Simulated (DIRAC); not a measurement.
# AuCl at HF/aug-cc-pVDZ (ECP-SF, core potential, basis special Au:aug-cc-pVDZ-PP)

We compute a point of an energy scan of AuCl. 

Program for the calculation: DIRAC 26.1 (patched).

## 1. Starting point

The species is AuCl (2 atoms), typed as a singlet with charge 0.

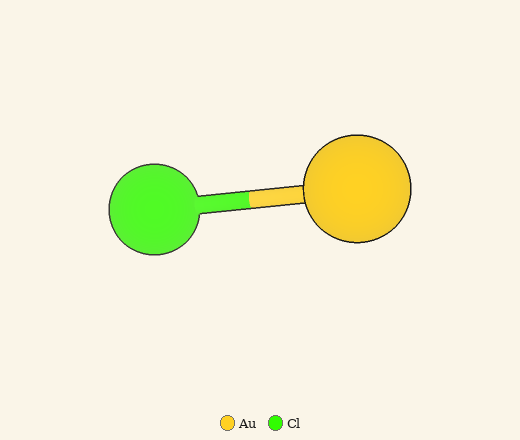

Viewed from a chosen angle; gold amber, chlorine green.

## 2. A point of an energy scan at HF/aug-cc-pVDZ (ECP-SF, core potential, basis special Au:aug-cc-pVDZ-PP)

Contents of AuCl.mol:

```
DIRAC
AuCl

C   2              A
       79.    1
Au        0.00000000      0.00000000      0.00000000
LARGE BASIS aug-cc-pVDZ-PP
ECPLIB ECPDS60MDFSF
       17.    1
Cl        0.00000000      0.00000000      2.24425564
LARGE BASIS aug-cc-pVDZ
FINISH
```

Contents of scf.inp:

```
# DIRAC input
**DIRAC
.TITLE
 AuCl ECP-SF HF
.WAVE FUNCTION
**HAMILTONIAN
.ECP
**WAVE FUNCTION
.SCF
**END OF INPUT
```

Command:

```console
$ pam --inp=scf.inp --mol=AuCl.mol --noarch --mw=122 --aw=276
```

Log:

```text
SCF - CYCLE
                                   -----------

* Convergence on norm of error vector (gradient).
  Desired convergence:1.000D-07
  Allowed convergence:1.000D-06

* ERGVAL - convergence in total energy
[... 1 line left out ...]
* EVCVAL - convergence in error vector (gradient)
[... 14 lines left out ...]
                                   TOTAL ENERGY
[... 6 lines left out ...]
   Other contributions to the total energy
[... 3 lines left out ...]
   Total energy                             :    -594.31531549534702
[... 47 lines left out ...]
* Occupation of subblocks
                       E1 :   1/2  3/2  5/2  7/2
  closed shells (f=1.0000):   12    5    1    0
 virtual shells (f=0.0000):   32   20    9    2
tot.num. of pos.erg shells:   44   25   10    2

* HOMO - LUMO gap:

    E(LUMO) :    -0.03000377 au (symmetry E1 )
  - E(HOMO) :    -0.39997929 au (symmetry E1 )
  ------------------------------------------
    gap     :     0.36997553 au

 * Closing HDF5 checkpoint file
    - Checkpoint file contains all required data, can be used for restarts
    - Checkpoint file closed

*****************************************************
********** E N D   of   D I R A C  output  **********
*****************************************************

>>>> Total WALL time used in DIRAC: 4s
```

Wall time 3.9 s (1 thread of Arm Neoverse V1, shared host); peak memory 0.073 GiB.

## 3. Summary of results

Level: HF/aug-cc-pVDZ (ECP-SF, core potential, basis special Au:aug-cc-pVDZ-PP).

```
     quantity          value
 total energy  -594.31532 Eh
  HOMO energy      -10.88 eV
  LUMO energy       -0.82 eV
HOMO–LUMO gap       10.07 eV
```
